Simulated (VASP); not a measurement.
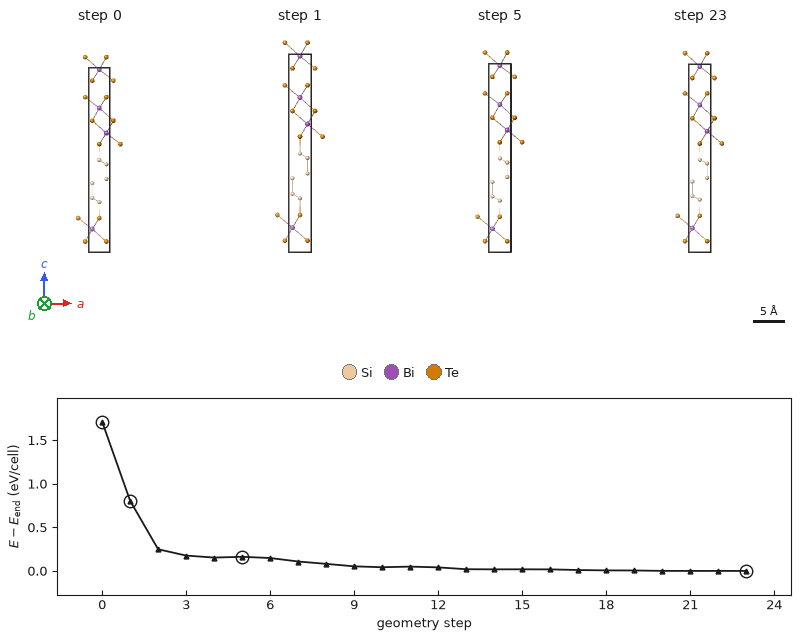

Frames of a relaxation of solid Si$_{3}$Bi$_{2}$Te$_{3}$ (a generated structure, set up in P-3m1), marked on the history of the run. A ball-and-stick model of the cell of the calculation (origin shifted), seen along the b axis.

The run lets cell and atoms move.

Method: VASP, Kohn-Sham DFT of a periodic cell, PBE, VASP PAW PBE potentials, recommended.

Input file:
```
PREC = Normal ; ENCUT = 520
EDIFF = 1E-4 ; ISMEAR = 0
SIGMA = 0.15 ; LREAL = Auto
LASPH = T ; NELM = 60
ALGO = Fast ; ISIF = 3
LWAVE = F ; LCHARG = F
GGA = PE ; IBRION = 2
NSW = 24 ; EDIFFG = -0.08
```

Launched with:
```bash
cat potpaw_PBE.64/Si/POTCAR potpaw_PBE.64/Bi_d/POTCAR potpaw_PBE.64/Te/POTCAR > POTCAR
mpirun -np 1 vasp_std > vasp.out
```

Describe the path.

Answer. The relaxation stopped without meeting its thresholds, so the last structure isn't shown to be converged. After 23 geometry steps the energy has fallen by 1.713 eV per cell of the calculation. The largest force component goes from 1.5 to 0.12 eV/Å. The pressure goes from 8.77 to −0.08 GPa. The largest moves relative to the cell, 0.26 Å, are those of Si atoms. Largest moves by element: Si 0.26 Å, Te 0.24 Å, Bi 0.08 Å. The drawn cell changes as follows: a = b 4.000 → 4.187 Å (+4.7 %), c 30.200 → 30.777 Å (+1.9 %); the volume changes by +11.7 %. Some distances before and after: Bi–Te 2.928 → 3.135 Å, Bi–Te 3.088 → 3.264 Å, Bi–Te 2.928 → 3.067 Å, Bi–Te 3.088 → 3.222 Å. Among the angles between lasting bonds that change: Si–Si–Te 106.8° → 103.4°, Si–Si–Si 106.8° → 103.4°, Si–Si–Si 112.0° → 114.8°. The space group stays P-3m1 (No. 164). The volume changes by over a tenth within one run on a fixed set of plane waves, so the end point should be relaxed again from the new cell. It ran on 1 thread of Intel(R) Xeon(R) Platinum 8259CL CPU @ 2.50GHz (Skylake/Cascade Lake), on a shared host. From step 0 to 1: Te atoms move most (0.08 Å), volume +22.2 %, energy −0.908 eV per cell of the calculation. From step 1 to 5: Bi atoms move most (0.06 Å), volume −7.4 %, energy −0.643 eV per cell of the calculation. From step 5 to 23: Si atoms move most (0.18 Å), volume −1.3 %, energy −0.162 eV per cell of the calculation.

Limits of the set-up: layers or molecules are held without a dispersion correction, so their spacing is unreliable.

The PBE cell relaxation behind this (16 atoms in its input) lasted 19 min of wall time on one MPI rank of Intel Xeon Platinum 8259CL (Skylake/Cascade Lake). The machine was shared with other jobs, which can slow a run.
